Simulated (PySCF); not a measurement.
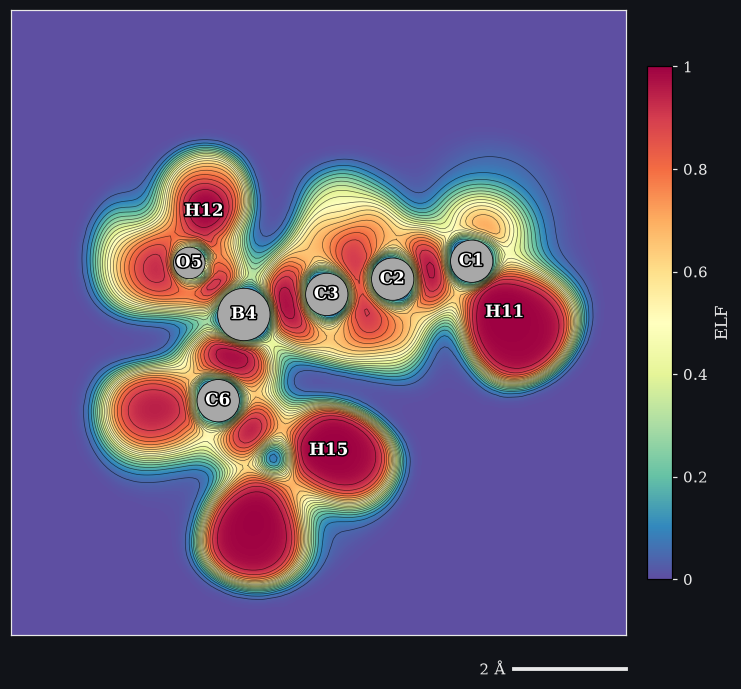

Figure. C₅H₈BClO (SMILES CC#CB(O)CCCl). ELF on the plane of atoms C2, C1 and H11. Grey discs cover the atomic cores.

Geometry: GFN2-xTB.

Method: wB97X-D/def2-SVPD, SCF density, gas phase in PySCF.

Input file:

```
{"job": {"kind": "uv", "xc": "wB97X-D", "basis": "def2-SVPD", "nstates": 8, "ntriplets": 3}, "charge": 0, "multiplicity": 1}
C     -2.981015     0.690123     0.675342
C     -1.755732     0.034829     0.280671
C     -0.731127    -0.507432    -0.053105
B      0.577926    -1.182938    -0.434196
O      0.701148    -2.509442    -0.575674
C      1.886712    -0.297919    -0.715239
C      1.888886     1.065249    -0.042936
Cl     1.815379     0.889183     1.732118
H     -3.751892     0.521056    -0.076905
H     -3.323338     0.287444     1.628541
H     -2.817058     1.762168     0.783375
H     -0.080213    -3.039890    -0.419291
H      1.972084    -0.129912    -1.792943
H      2.779552    -0.850558    -0.418737
H      1.012811     1.648842    -0.326627
H      2.798278     1.628143    -0.255805
```

Launched as:

```sh
OMP_NUM_THREADS=1 python probes_run.py task.json out
```

**What does the map show?**

- Atoms in the plane: C, B, O and H.
- C–C (1.21 Å): the ELF peaks at about 0.85 between the atoms; a multiple bond.
- B–O (1.34 Å): the ELF peaks at about 0.90 between the atoms; a polar covalent bond.
- C–B (1.52 Å): the ELF peaks at about 1 between the atoms; localised, covalent bonding.
- O–H (0.96 Å): the ELF climbs to about 1 towards the hydrogen, as it does in any bond to H (an ordinary covalent bond to hydrogen).
- C–B (1.60 Å): the ELF peaks at about 1 between the atoms; a shared electron pair.
- The ELF also peaks beside O5, away from the bonds: lone-pair regions.

Run time: the TDDFT wB97X-D/def2-SVPD run behind this (16 atoms in its input) needed 65 s of wall time on one thread of Arm Neoverse V2, with a peak memory of 1 GiB. The host was shared with other jobs, which can slow a run.
